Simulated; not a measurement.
# States layer by layer in Te/Os(0001)

The density of states of Te/Os(0001), projected onto the atoms of each layer (r²SCAN, 7 × 7 k-points in the plane). Symbols along the top name the layers, the dashed line is the Fermi level. The brightest or darkest 1 % of values share one colour.

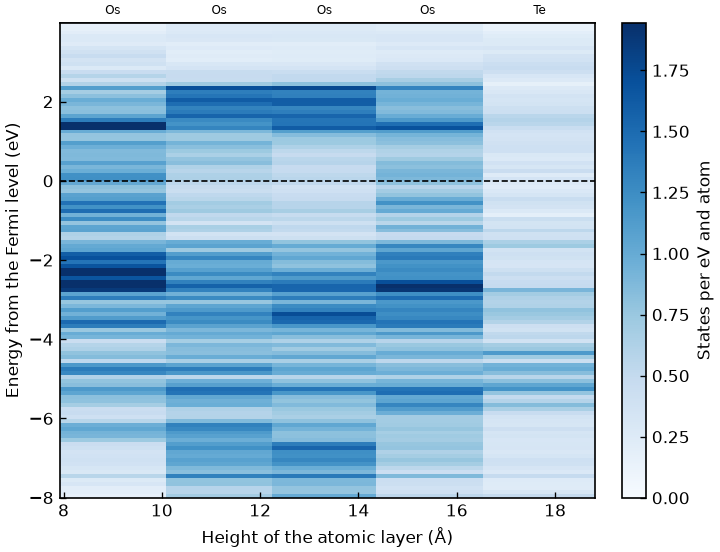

Within 1 eV of the Fermi level the Os layer at 9.0 Å has the most states, 1.06 per eV and atom, and the Te layer at 17.7 Å the fewest, 0.34. There is one Te atom to 13.0 Å² of surface. Te sits on the upper face alone, in hcp hollows; whether it would rather sit elsewhere isn't told here. The lower face is bare. Spin–orbit coupling is left out.

Values given without a source come from calculations.

Cost of the run (relaxation of atoms and DOS, r2SCAN, TeOs8, 18 atoms, k-mesh 7×7×1, cutoff 500 eV): 13 min of wall time on 4 threads of Arm Neoverse V1, shared host.
